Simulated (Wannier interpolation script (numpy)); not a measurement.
# Spin Hall effect in a buckled honeycomb sheet of GaSb

Buckled honeycomb sheet of GaSb, a = 4.376 Å in the plane, relaxed without spin–orbit coupling. PBE with spin–orbit coupling in Quantum ESPRESSO, Wannier interpolation from 4 × 4 × 1 to 140 × 140 × 1 k-points, with Fermi occupations at 100 K. The spin points along the normal z, the current along x and the field along y; exchanging x and y turns the sign.

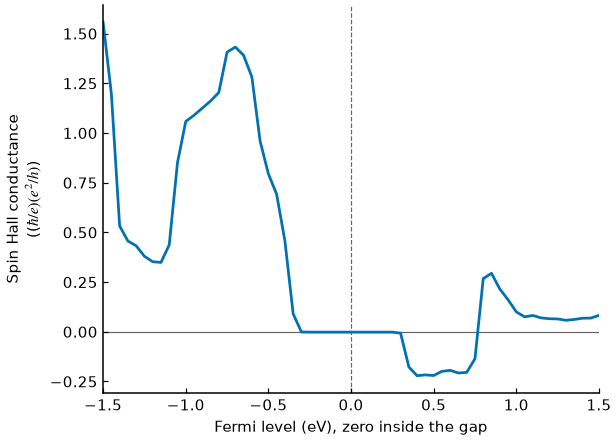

With the Fermi level in the gap the spin Hall conductance is practically zero. The curve lies farthest from zero at −1.50 eV, the edge of the range, with 1.56 (ħ/e)(e²/h). Shifting the Fermi level leaves the bands as they are, which real doping does only roughly. Only the intrinsic part is computed, which comes from the bands of the perfect crystal; scattering at impurities adds to it in experiment. Whether such a sheet can be made isn't tested here.

Measured cost of this study's runs, whether or not they are used above (PBE, spin-orbit, GaSb, 2 atoms, cutoff 925.2 eV), on shared hosts:

| program | run | k-mesh | hardware | wall time |
| --- | --- | --- | --- | --- |
| Quantum ESPRESSO's pw.x | SCF | 6×6×1 | 4 MPI ranks of Arm Neoverse V2 | 42 s |
| Quantum ESPRESSO's pw.x | states at fixed density | 4×4×1 | 4 MPI ranks of Arm Neoverse V2 | 4 min |
| Wannier interpolation script | sums over meshes up to 140×140×1 | 4×4×1 | 4 threads of Arm Neoverse V2 | 1.9 s |

Each time is that of one step. Some steps read the files of earlier runs, which need not all be listed here.
